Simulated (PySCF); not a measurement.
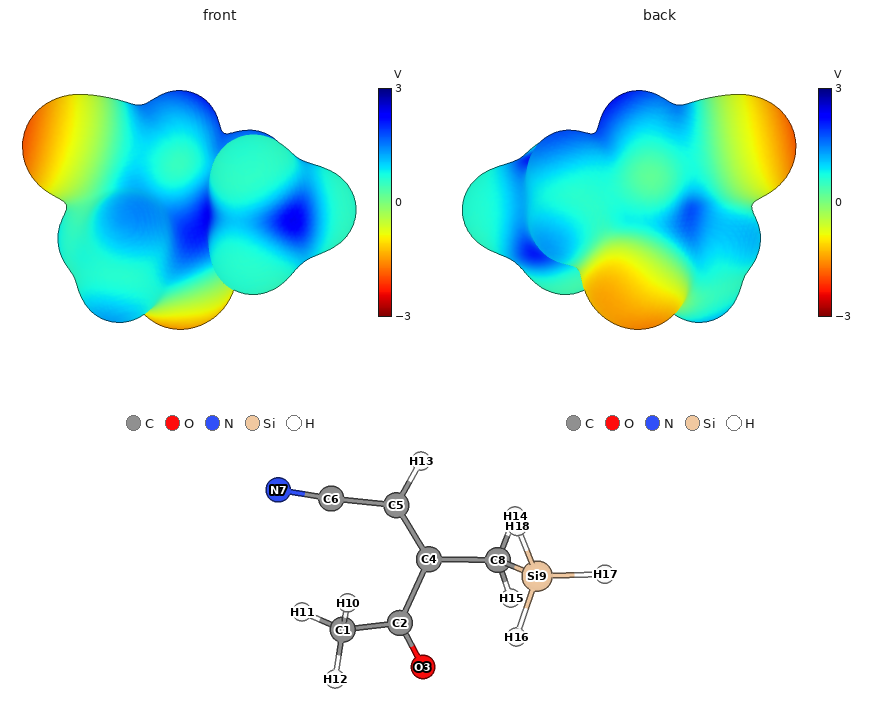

C$_{6}$H$_{9}$NOSi (SMILES CC(=O)/C(=C\C#N)C[SiH3]). The molecular electrostatic potential painted on the density surface at 0.004 e/bohr³, seen from the front and from behind; the colour scale runs from red (negative) to blue (positive). The bare structure is drawn below in the same view.

Geometry: GFN2-xTB.

Method: PySCF, PBE0/pcSseg-1, SCF density, gas phase, non-relativistic.

Input

```
{"job": {"kind": "nmr", "xc": "PBE0", "basis": "pcSseg-1"}, "charge": 0, "multiplicity": 1}
C     -1.993235     0.422855     0.902932
C     -0.897445    -0.585982     0.707479
O     -0.724501    -1.509899     1.468877
C      0.016640    -0.393837    -0.461539
C     -0.367814     0.127969    -1.641492
C     -1.652972     0.558177    -1.995276
N     -2.685220     0.918455    -2.348962
C      1.406728    -0.834242    -0.221376
Si     2.343173     0.477089     0.824639
H     -1.638322     1.431482     0.706465
H     -2.805852     0.210173     0.210013
H     -2.376191     0.345791     1.917703
H      0.351927     0.204711    -2.449620
H      1.934561    -1.007496    -1.158185
H      1.387593    -1.762101     0.350291
H      1.666862     0.640873     2.108278
H      3.713737    -0.002030     0.986539
H      2.311572     1.740014     0.081576
```

Command:

```sh
OMP_NUM_THREADS=1 python probes_run.py task.json out
```

Where is the surface potential most negative and most positive?

The most negative region (about −1.8 V) lies over N7, the most positive (about +2.2 V) over Si9. N7 is a likely acceptor of a hydrogen bond.

Time and hardware: the PBE0/pcSseg-1 NMR shielding run behind this (18 atoms in its input) took 88 s of wall time on one thread of Arm Neoverse N1, with a peak memory of 0.93 GiB. The host was shared with other jobs, which can slow a run.
